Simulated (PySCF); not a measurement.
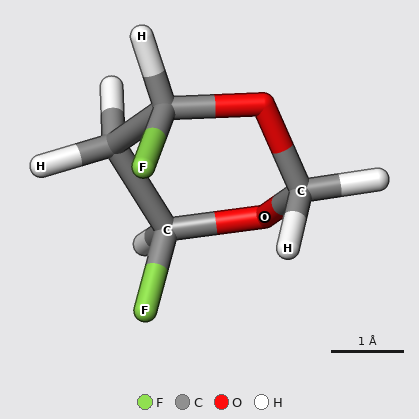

The structure (stick view, seen at a tilt). Bond lengths as drawn: C–C 1.53 Å, C–F 1.38 Å, C–H 1.09 to 1.10 Å and C–O 1.38 to 1.41 Å.

# C₄H₆F₂O₂: NMR shielding calculation

- system: C₄H₆F₂O₂
- method: GIAO BLYP/6-31G* NMR shielding, non-relativistic, gas phase (PySCF 2.14.0)

The geometry comes from this level: GFN2-xTB. Figures and captions count atoms from 1; the log counts them from 0 in places.

Input file:
```
{"job": {"kind": "nmr", "xc": "BLYP", "basis": "6-31G*", "pop": false}, "charge": 0, "multiplicity": 1}
F      0.276383    -1.563266     1.275648
C      0.394874    -1.243268    -0.062317
C      1.203998     0.050799    -0.198225
C      0.314503     1.263783     0.094295
F      0.181450     1.406771     1.461243
O     -0.934369     1.168055    -0.485245
C     -1.580381    -0.040235    -0.169902
O     -0.859489    -1.155755    -0.631126
H      0.901574    -2.095145    -0.533904
H      1.574133     0.126411    -1.219644
H      2.038722     0.033902     0.501319
H      0.763331     2.198491    -0.266070
H     -2.530432    -0.037331    -0.704811
H     -1.744974    -0.113683     0.916574
```

The first line tells a small driver script what to run in PySCF; the rest is the geometry in Å.

Launch command:
```bash
OMP_NUM_THREADS=1 python <driver script> task.json out
```

Output:
```
coarse grid: 12408 points
cycle   1  E = -505.8474067649  dE =  1.201e+00  |g| = 1.125e+00  |ddm| = 3.628e+00
cycle   2  E = -505.3786030446  dE =  4.688e-01  |g| = 1.998e+00  |ddm| = 2.474e+00
cycle   3  E = -506.0595214453  dE = -6.809e-01  |g| = 1.654e-01  |ddm| = 1.689e+00
cycle   4  E = -506.0653582264  dE = -5.837e-03  |g| = 6.118e-02  |ddm| = 2.189e-01
cycle   5  E = -506.0662450387  dE = -8.868e-04  |g| = 1.193e-02  |ddm| = 6.438e-02
cycle   6  E = -506.0662713931  dE = -2.635e-05  |g| = 5.393e-03  |ddm| = 1.348e-02
cycle   7  E = -506.0662763143  dE = -4.921e-06  |g| = 1.114e-03  |ddm| = 5.136e-03
final grid: 122688 points
cycle   8  E = -506.0126569597  dE = -2.947e-05  |g| = 1.300e-02  |ddm| = 2.819e-02
cycle   9  E = -506.0125788998  dE =  7.806e-05  |g| = 2.440e-02  |ddm| = 2.771e-02
cycle  10  E = -506.0126897952  dE = -1.109e-04  |g| = 1.307e-03  |ddm| = 1.823e-02
cycle  11  E = -506.0126901499  dE = -3.547e-07  |g| = 3.627e-04  |ddm| = 1.648e-03
cycle  12  E = -506.0126901727  dE = -2.275e-08  |g| = 1.083e-04  |ddm| = 3.156e-04
cycle  13  E = -506.0126901747  dE = -2.051e-09  |g| = 2.660e-05  |ddm| = 1.061e-04
cycle  14  E = -506.0126901748  dE = -1.288e-10  |g| = 7.657e-06  |ddm| = 2.888e-05
```

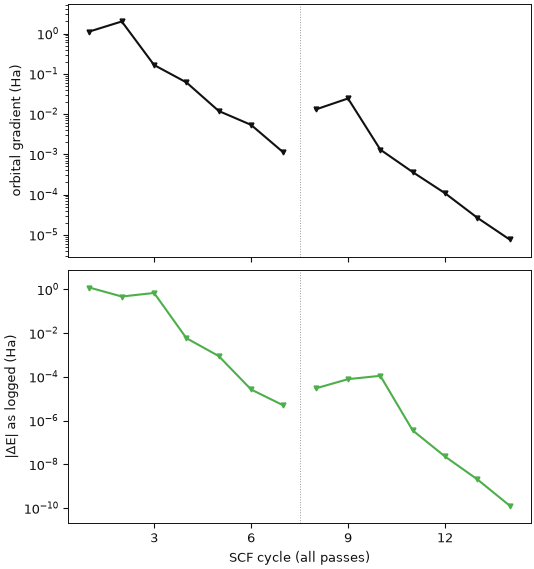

Convergence of the self-consistent field: orbital gradient and size of the energy change against the SCF cycle. The dotted line marks the change from a coarse to the final integration grid. The first 7 cycles use a coarse grid, the final grid takes over at cycle 8, and the field converges after 14 cycles in all.

```
converged SCF energy = -506.0126901748

GIAO shielding tensors (ppm)
atom      isotropic    diamagn.    paramagn.     s11        s22        s33       span
  0 F      324.440     473.427    -148.986    234.700    356.183    382.439    147.739
  1 C       84.147     237.902    -153.756     58.650     82.066    111.725     53.075
  2 C      152.643     251.845     -99.202    138.140    154.784    165.005     26.865
  3 C       84.136     237.904    -153.769     58.647     82.048    111.712     53.065
  4 F      324.355     473.429    -149.074    234.560    356.105    382.399    147.840
  5 O      229.413     392.883    -163.470    168.699    211.139    308.401    139.702
  6 C      107.611     243.942    -136.331     82.419    109.298    131.116     48.697
  7 O      229.439     392.884    -163.445    168.708    211.183    308.426    139.718
  8 H       26.344      27.505      -1.161     23.613     25.014     30.405      6.792
  9 H       30.513      30.302       0.211     28.391     28.861     34.288      5.897
 10 H       30.643      29.837       0.806     28.668     29.208     34.054      5.385
 11 H       26.343      27.503      -1.161     23.612     25.011     30.405      6.793
 12 H       27.681      28.534      -0.854     23.520     27.247     32.274      8.753
 13 H       26.205      29.525      -3.319     23.157     26.043     29.416      6.259
```

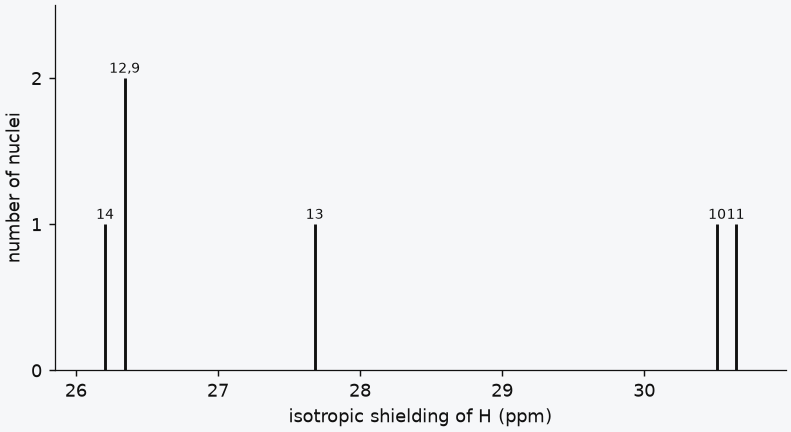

Isotropic shieldings of the hydrogen nuclei in this fixed geometry, labelled by atom number; shielding grows to the right, so chemical shift grows to the left. The least shielded is H14 (26.2 ppm), the most shielded H11 (30.6 ppm).

Summary:

| quantity | value |
| --- | --- |
| outcome | converged |
| total energy | −506.012690 hartree |
| HOMO | −6.31 eV |
| LUMO | 1.49 eV |
| dipole moment | 1.64 D |
| isotropic shielding, F | 324.4 to 324.4 ppm |
| isotropic shielding, C | 84.1 to 152.6 ppm |
| isotropic shielding, O | 229.4 ppm |
| isotropic shielding, H | 26.2 to 30.6 ppm |
| hardware | 1 CPU thread, shared host |
| wall time | 17 s |
| peak memory | 0.52 GiB |

Settings chosen away from the usual ones: BLYP/6-31G*.

Hardware: one thread of AMD EPYC 9R14. The machine was shared with other jobs.
